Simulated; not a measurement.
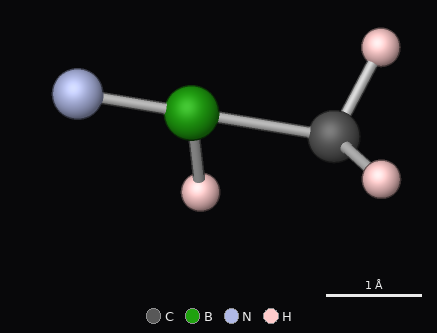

CH3BN (multiplicity 2), before the relaxation. The picture is a ball-and-stick view, seen at a tilt.

The run was meant to prepare an end point of a later path (hydrogen shift) calculation, from a guessed geometry; whether the relaxed structure still is that end point isn't judged here.

The calculation used UKS PBE0-D4/def2-SVP.

Input
```yaml
crystal:
  periodic: [false, false, false]
  atoms:
    - { symbol: C, position_ang: [-0.31819, 0.36622, -0.23182] }
    - { symbol: B, position_ang: [0.60241, -0.69199, 0.4386] }
    - { symbol: "N", position_ang: [1.33773, -1.5365, 0.97466] }
    - { symbol: H, position_ang: [-1.05086, 0.73231, 0.48244] }
    - { symbol: H, position_ang: [0.27169, 1.20593, -0.58882] }
    - { symbol: H, position_ang: [0.15827, -1.12633, -0.55286] }
magnetization:
  spin_polarized: true
  initial_magnetization: 1
basis:
  gaussian: { orbitals: def2-SVP }
hamiltonian:
  xc: pbe0
  dispersion: d4
relax:
  f_tol: 0.02
  max_steps: 50
output:
  orbitals: {}
```

Command:
```bash
dft run input.yaml --threads 1 --pin off --max-ram 2048MiB --backend cpu --events-out ev --progress --plain --runs-dir out
```

> Predict the outcome.

H6 moves most after the best rigid fit: 1.06 Å. By element the largest moves are H 1.06 Å, N 0.45 Å, C 0.28 Å, B 0.27 Å. Some distances before and after: B2–H6 1.170 → 2.145 Å, C1–H6 1.599 → 1.103 Å, B2–N3 1.241 → 1.313 Å, C1–B2 1.555 → 1.528 Å. New bonds form: C1–H6 (1.60 → 1.10 Å). Bonds break: B2–H6 (1.17 → 2.15 Å). Over 11 geometry steps the energy falls by 313.6 kJ/mol. The largest force component goes from 4.4 to 0.018 eV/Å.

The structure at the end:

```xyz
6

C    -0.1605    0.1399   -0.1955
B     0.7820   -0.7219    0.6434
N     1.5880   -1.4823    1.3478
H    -1.0322    0.4774    0.3852
H     0.3572    1.0108   -0.6256
H    -0.5333   -0.4742   -1.0330
```

After the run, drawn alike:

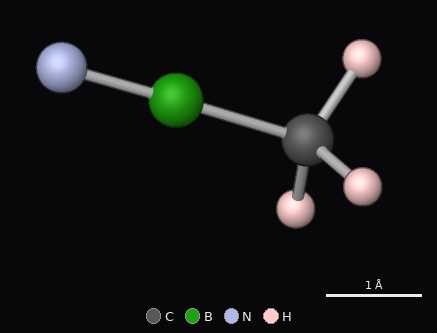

The PBE0-D4/def2-SVP relaxation behind this (6 atoms in its input) took 61 s of wall time on one thread of Intel Xeon at 2.7 GHz, with a peak memory of 0.15 GiB. The host was shared, and the program was a development build.
